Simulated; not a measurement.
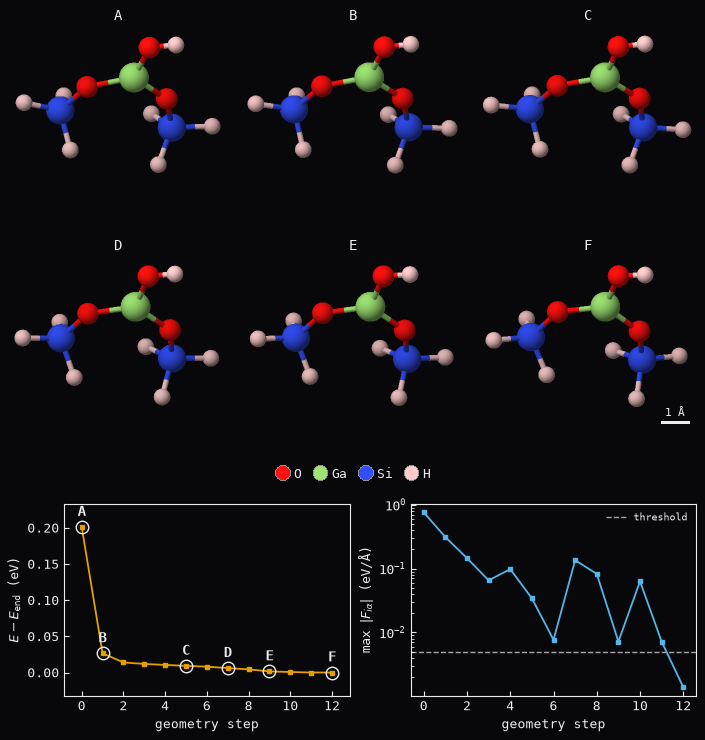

Frames of a relaxation of GaSi₂H₇O₃, marked on the history of the run. The picture is a ball-and-stick view, seen from a free direction.

The start comes from GFN2-xTB.

All numbers below come from an electronic-structure code, RKS PBE0-D4/def2-TZVP. Set-up: force threshold 0.005 eV/Å; at most 150 steps.

> Describe the path.

Over 12 geometry steps the energy falls by 0.201 eV. Largest force component: 0.76 eV/Å at the start, 0.0014 eV/Å at the end. The atom that moves furthest after the best rigid fit is an H atom (0.46 Å). Largest moves by element: H 0.46 Å, O 0.20 Å, Si 0.14 Å, Ga 0.06 Å. Near-neighbour distances that change, for instance: Ga–O 1.734 → 1.763 Å, H–Si 1.464 → 1.485 Å, Ga–O 1.750 → 1.769 Å. Among the angles between lasting bonds that change: O–Si–H 99.9° → 108.6°, Ga–O–Si 143.6° → 138.6°, H–Si–H 113.3° → 109.0°. Among other motions, groups turn about O–Si by about 25°, O–Si by about 25°. From step 0 to 1: an H atom moves most (0.14 Å), energy −0.175 eV. From step 1 to 5: an H atom moves most (0.11 Å), energy −0.017 eV. From step 5 to 7: an H atom moves most (0.24 Å), energy −0.003 eV. From step 7 to 9: H atoms move most (0.08 Å), energy −0.005 eV. From step 9 to 12: an H atom moves most (0.12 Å), energy −0.002 eV.

Timing: the PBE0-D4/def2-TZVP relaxation behind this (13 atoms in its input) took 1.8 min of wall time on 4 threads of Arm Neoverse V1. The command was `dft run in.yaml --threads 4 --pin off --events-out ev --progress --plain --max-ram 11315MiB`. The host was shared with other jobs. The program was a development build.
